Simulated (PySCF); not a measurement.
## What a change does: excited-state calculation on C3H11PSi2

System: C3H11PSi2, SMILES C=C(C)[SiH2]P[SiH3].
Method of the first run: TDDFT PBE0/def2-SVP, vertical, gas phase, core orbitals frozen in the response (PySCF 2.14.0).

The geometry comes from this level: PBE0-D3(BJ)/def2-SVP. Text and figures count atoms from 1; the logs count them from 0 in places.

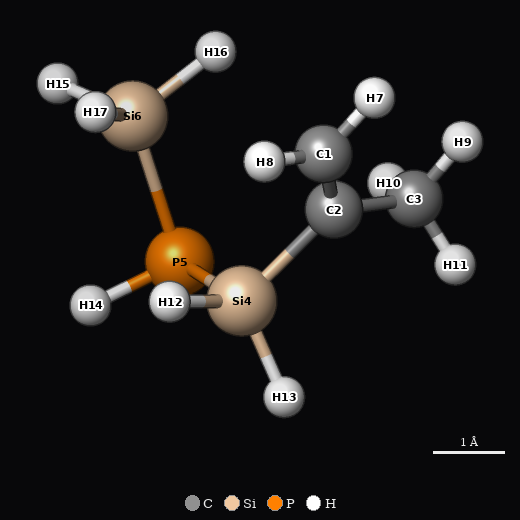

**Figure 1.** The input geometry (ball-and-stick view, seen at a tilt; atoms are numbered from 1 in the order of the input).

**Input file, the first run**
```
{"job": {"kind": "uv", "xc": "PBE0", "basis": "def2-SVP"}, "charge": 0, "multiplicity": 1}
C     -1.599396    -0.023539     1.236234
C     -1.320137    -0.502117     0.014604
C     -1.319744    -1.970580    -0.298069
Si    -0.824014     0.691456    -1.347327
P      1.290076     0.116957    -1.943715
Si     2.159532     0.404694     0.125585
H     -1.853981    -0.693343     2.067215
H     -1.585888     1.047965     1.458679
H     -1.591961    -2.575289     0.580526
H     -0.325747    -2.300286    -0.646278
H     -2.025510    -2.205479    -1.111908
H     -0.915945     2.096383    -0.845021
H     -1.693073     0.538520    -2.555777
H      1.652140     1.414903    -2.418462
H      3.635810     0.593216    -0.010709
H      1.898707    -0.841210     0.904750
H      1.587545     1.571763     0.867175
```

The first line tells a small driver script what to run in PySCF; the rest is the geometry in Å.

Hardware: 1 CPU thread, shared host.

**Output (the first run)**
```
coarse grid: 14952 points
cycle   1  E = -1040.2106661892  dE =  7.827e-02  |g| = 3.044e-01  |ddm| = 3.870e+00
cycle   2  E = -1040.2086394412  dE =  2.027e-03  |g| = 3.188e-01  |ddm| = 7.403e-01
cycle   3  E = -1040.2380620825  dE = -2.942e-02  |g| = 3.479e-02  |ddm| = 4.095e-01
cycle   4  E = -1040.2382124692  dE = -1.504e-04  |g| = 2.721e-02  |ddm| = 6.001e-02
cycle   5  E = -1040.2384042132  dE = -1.917e-04  |g| = 5.614e-03  |ddm| = 2.930e-02
cycle   6  E = -1040.2384127862  dE = -8.573e-06  |g| = 1.378e-03  |ddm| = 7.890e-03
final grid: 128496 points
cycle   7  E = -1040.3644674476  dE = -1.704e-05  |g| = 6.447e-03  |ddm| = 3.199e-02
cycle   8  E = -1040.3644618009  dE =  5.647e-06  |g| = 7.695e-03  |ddm| = 1.829e-02
cycle   9  E = -1040.3644803424  dE = -1.854e-05  |g| = 3.220e-04  |ddm| = 1.050e-02
cycle  10  E = -1040.3644803727  dE = -3.025e-08  |g| = 1.261e-04  |ddm| = 5.804e-04
cycle  11  E = -1040.3644803764  dE = -3.779e-09  |g| = 4.892e-05  |ddm| = 1.704e-04
cycle  12  E = -1040.3644803770  dE = -5.391e-10  |g| = 2.163e-05  |ddm| = 6.217e-05
converged SCF energy = -1040.3644803770

Static polarisability (au): isotropic 107.100, principal 94.638 109.424 117.236

Singlet excitations
state   eV       nm        f      main configurations
  1   5.9129    209.7   0.04353   H->L 0.81, H-1->L 0.09
  2   6.2290    199.0   0.03833   H->L+1 0.86
  3   6.6415    186.7   0.01468   H->L+2 0.86
  4   6.7568    183.5   0.02060   H-3->L 0.53, H-1->L+1 0.18
  5   6.7904    182.6   0.10036   H-1->L 0.45, H->L+3 0.18, H-2->L 0.18
  6   6.8585    180.8   0.01146   H->L+3 0.47, H-1->L+1 0.25, H-3->L 0.14
  7   6.9529    178.3   0.10660   H-1->L+1 0.44, H-1->L 0.19, H->L+3 0.19
  8   7.1880    172.5   0.00191   H->L+4 0.82
  9   7.2716    170.5   0.01549   H-2->L 0.40, H-1->L+2 0.34, H-3->L 0.09
 10   7.3584    168.5   0.06757   H-1->L+2 0.35, H-2->L 0.16, H->L+5 0.14

Triplet excitations (Tamm-Dancoff, eV): 4.0950 5.4519 5.6499 5.8683
```

The input of the second run differs as follows (lines with − go, lines with + come):
```diff
-"basis": "def2-SVP"
+"basis": "6-31G*"
```

How does the second run compare with the first run?

The total energy of the second run is 195.6 kcal/mol lower, which measures the change of settings and not a stability. The HOMO goes from −7.18 to −7.08 eV. The LUMO goes from −0.33 to −0.17 eV. The dipole moment goes from 0.98 to 1.20 D. The lowest excitation goes from 5.91 to 6.00 eV. The strongest computed line goes from 6.95 to 7.08 eV (the strongest in each run, whichever transition that is). The number of SCF iterations is the same. The basis functions go from 151 to 118.

**Output (the second run)**
```
coarse grid: 14952 points
cycle   1  E = -1040.7177049211  dE =  1.270e-01  |g| = 3.349e-01  |ddm| = 3.535e+00
cycle   2  E = -1040.7137453738  dE =  3.960e-03  |g| = 3.568e-01  |ddm| = 8.190e-01
cycle   3  E = -1040.7508460679  dE = -3.710e-02  |g| = 3.759e-02  |ddm| = 4.660e-01
cycle   4  E = -1040.7510032978  dE = -1.572e-04  |g| = 2.980e-02  |ddm| = 6.095e-02
cycle   5  E = -1040.7512323809  dE = -2.291e-04  |g| = 5.504e-03  |ddm| = 3.003e-02
cycle   6  E = -1040.7512409535  dE = -8.573e-06  |g| = 1.365e-03  |ddm| = 7.956e-03
final grid: 128496 points
cycle   7  E = -1040.6761346473  dE = -1.597e-05  |g| = 6.899e-03  |ddm| = 2.552e-02
cycle   8  E = -1040.6761288065  dE =  5.841e-06  |g| = 8.169e-03  |ddm| = 1.917e-02
cycle   9  E = -1040.6761497265  dE = -2.092e-05  |g| = 3.122e-04  |ddm| = 1.069e-02
cycle  10  E = -1040.6761497516  dE = -2.516e-08  |g| = 1.360e-04  |ddm| = 5.336e-04
cycle  11  E = -1040.6761497561  dE = -4.435e-09  |g| = 5.017e-05  |ddm| = 1.655e-04
cycle  12  E = -1040.6761497566  dE = -5.648e-10  |g| = 2.253e-05  |ddm| = 6.265e-05
converged SCF energy = -1040.6761497566

Static polarisability (au): isotropic 102.718, principal 89.773 104.400 113.980

Singlet excitations
state   eV       nm        f      main configurations
  1   6.0039    206.5   0.10907   H->L 0.85, H-1->L 0.11
  2   6.2024    199.9   0.01089   H->L+1 0.90
  3   6.5531    189.2   0.04429   H->L+2 0.88
  4   6.6440    186.6   0.06903   H-1->L 0.53, H-1->L+1 0.28
  5   6.8839    180.1   0.01128   H-3->L 0.51, H->L+3 0.22, H-2->L 0.16
  6   6.9089    179.5   0.00373   H->L+3 0.57, H-3->L 0.14, H-1->L+1 0.12
  7   7.0753    175.2   0.11183   H-1->L+2 0.43, H-1->L+1 0.18, H-1->L 0.15
  8   7.1969    172.3   0.02227   H-1->L+2 0.28, H-2->L 0.21, H-1->L+1 0.20
  9   7.3030    169.8   0.01755   H->L+5 0.73, H-2->L 0.12
 10   7.3365    169.0   0.07900   H->L+4 0.54, H-1->L+2 0.16, H-2->L 0.08

Triplet excitations (Tamm-Dancoff, eV): 4.1232 5.3739 5.5722 5.8558
```

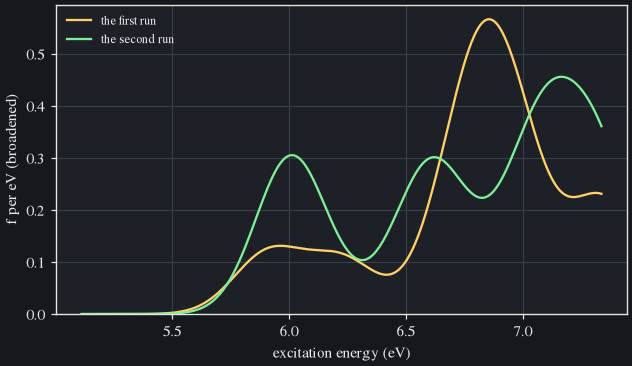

**Figure 2.** Absorption of the two runs from their computed states, each broadened by a Gaussian of 0.35 eV full width; the range ends where the shorter list of states ends.

**The two runs side by side**

```csv
quantity,the first run,the second run
outcome,converged,converged
total energy (hartree),−1040.364480,−1040.676150
HOMO (eV),−7.18,−7.08
LUMO (eV),−0.33,−0.17
dipole moment (D),0.98,1.20
lowest excitation (eV),5.91,6.00
SCF iterations,12,12
strongest computed line (eV),6.95,7.08
basis functions,151,118
wall time (shared host),23 s,16 s
```
